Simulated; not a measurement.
# Layer-resolved density of states of Y/Ni(111)

The density of states of Y/Ni(111), projected onto the atoms of each layer (PBE, 6 × 6 k-points in the plane). Symbols along the top name the layers, the dashed line is the Fermi level. The brightest or darkest 1 % of values share one colour.

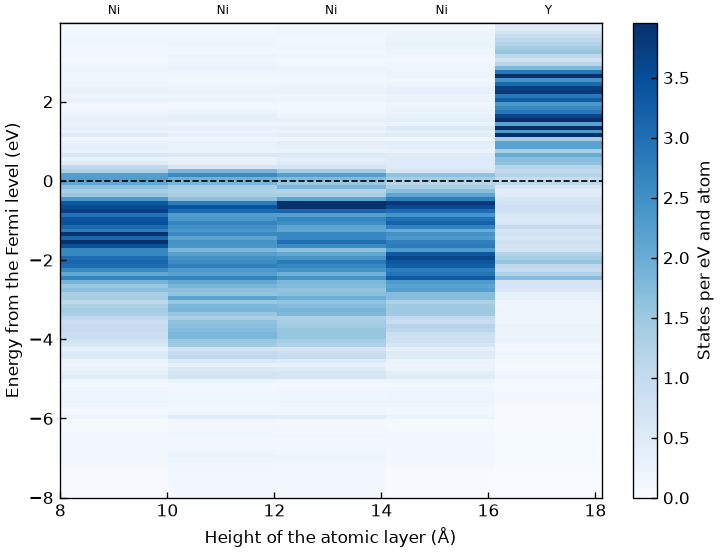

Within 1 eV of the Fermi level the Ni layer at 9.0 Å has the most states, 1.76 per eV and atom, and the Y layer at 17.1 Å (one atom a cell, where full layers have four) the fewest, 1.11. There is one Y atom to 21.5 Å² of surface. Y sits on the upper face alone, in fcc hollows; whether it would rather sit elsewhere isn't told here. The lower face is bare.

Unless a measurement is named, the values are calculated.

Measured cost: 15 min on 4 threads of Arm Neoverse V1, shared host (relaxation of atoms and DOS, PBE, spin-polarised, YNi16, 17 atoms, k-mesh 6×6×1, cutoff 420 eV).
